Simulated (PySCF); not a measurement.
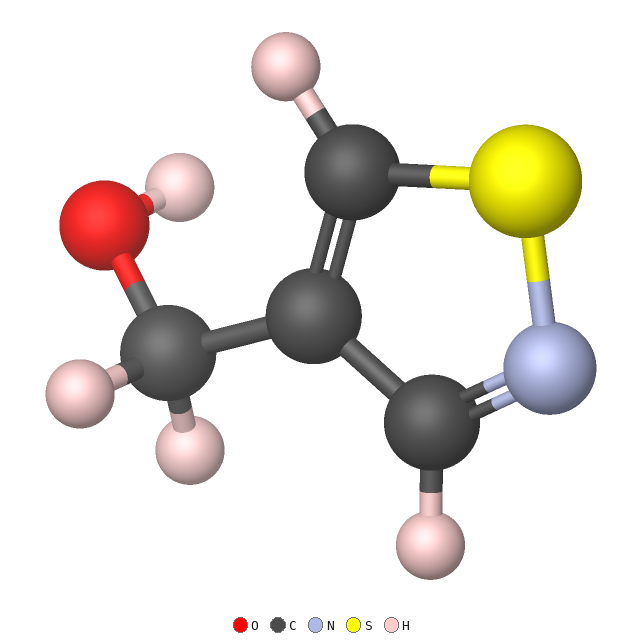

The picture shows a molecular structure as a ball-and-stick model. Multiple sticks mark multiple bonds (one Kekulé form).

Description:

It has 12 atoms: 4 carbon, 5 hydrogen, 1 nitrogen, 1 oxygen and 1 sulfur (C4H5NOS). SMILES: `OCc1cnsc1`. Independent rings (smallest set): 1 of 5 members, 1 of them aromatic. Among its groups: alcohol. The point group is C1. Coordination: 1 O bent; 1 C tetrahedral; 3 C trigonal planar; 1 N bent; 1 S bent.

More results for the same structure follow; atom numbers are the same in all pictures, views and colours differ. Computed geometry: PBE0-D3(BJ)/def2-SVP optimisation. No frequency run is at hand to confirm it as a minimum.

**Geometry**

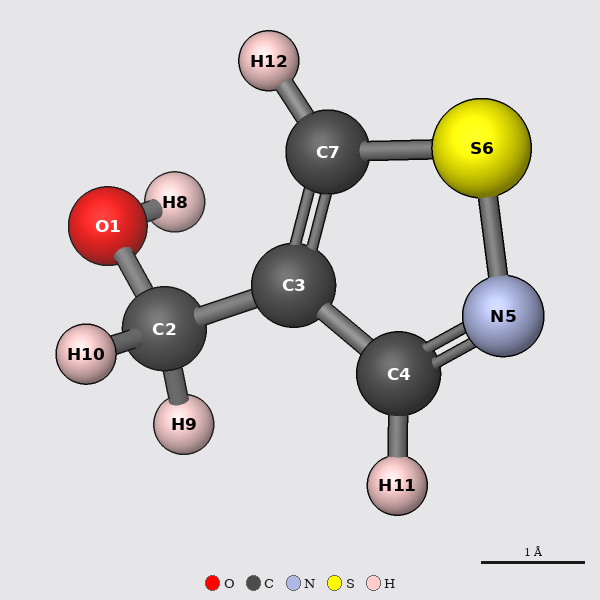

The atoms are numbered. No frequency run is at hand to confirm it as a minimum.

Which atoms are bonded, and how long are the bonds?

| bond | length (Å) | order |
| --- | --- | --- |
| O1–C2 | 1.398 | single |
| O1–H8 | 0.964 | single |
| C2–C3 | 1.502 | single |
| C2–H9 | 1.109 | single |
| C2–H10 | 1.103 | single |
| C3–C4 | 1.427 | aromatic |
| C3–C7 | 1.375 | aromatic |
| C4–N5 | 1.312 | aromatic |
| C4–H11 | 1.095 | single |
| N5–S6 | 1.655 | aromatic |
| S6–C7 | 1.707 | aromatic |
| C7–H12 | 1.090 | single |

**NMR shielding**

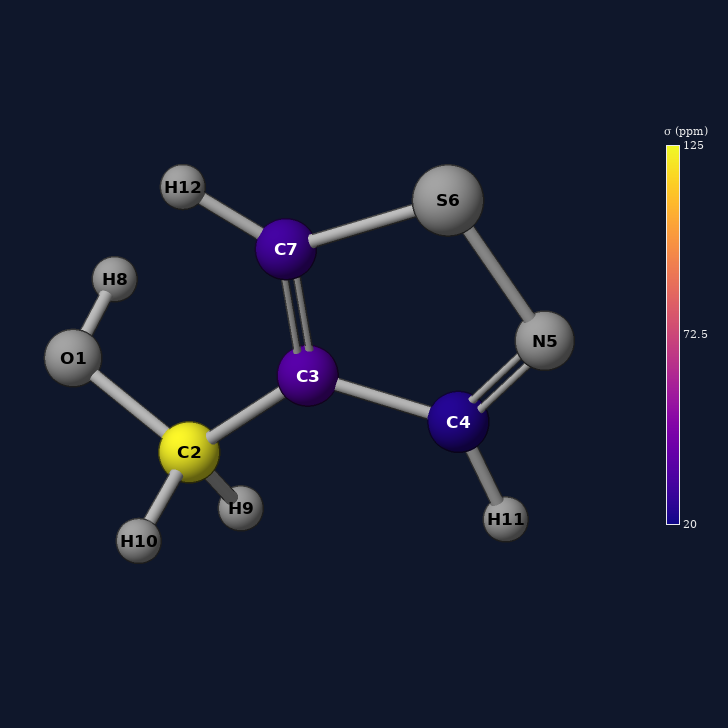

Atoms are coloured by their isotropic NMR shieldings (C only, the others grey). No frequency run is at hand to confirm it as a minimum. Properties computed with GIAO PBE0/pcSseg-1 NMR shielding, non-relativistic, IEF-PCM tetrahydrofuran (PySCF 2.14.0).

Give the isotropic NMR shieldings of the C atoms atom by atom.

```tsv
atom	σ (ppm)
C2	122.5
C3	35.7
C4	23.9
C7	30.8
```

**Excitation**

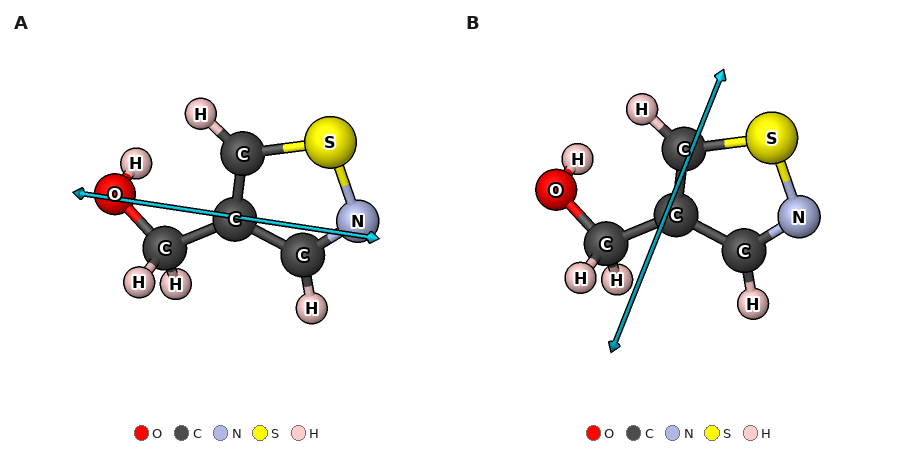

The double arrows show the directions of two transition dipoles from the ground state (lengths mean nothing). No frequency run is at hand to confirm it as a minimum. Method: TDDFT CAM-B3LYP/def2-SVPD, vertical, IEF-PCM chloroform (non-equilibrium linear response), core orbitals frozen in the response (PySCF 2.14.0).

**One belongs to singlet state 1 and one to singlet state 5. Which is which?**

A: state 5, 6.87 eV (180 nm), oscillator strength 0.019, of mixed character, with the largest part HOMO−1 → LUMO+1 (weight 0.35).
B: state 1, 5.46 eV (227 nm), oscillator strength 0.18, mainly HOMO → LUMO (weight 0.94).

**Polarisability**

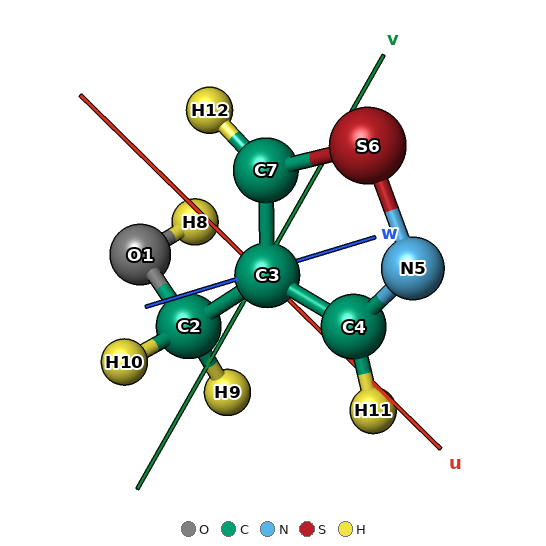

The lines u, v and w are the principal axes of the static dipole polarisability. No frequency run is at hand to confirm it as a minimum. Level of theory: CAM-B3LYP/def2-SVPD in tetrahydrofuran (IEF-PCM) (PySCF 2.14.0).

**Along which axis is the molecule most polarisable, and along which least?**

Most along v, least along w.

**Give the three principal values.**

u 100.6, v 120.9, w 67.0 bohr³; mean 96.2, anisotropy 47.1 bohr³.

Wall-clock times with 12 atoms in the input: PBE0/pcSseg-1 NMR shielding, 13 s; TDDFT CAM-B3LYP/def2-SVPD, 26 s; PBE0-D3(BJ)/def2-SVP geometry optimisation, 61 s. They ran on one thread (processor not recorded). Each time covers all that its run computed.
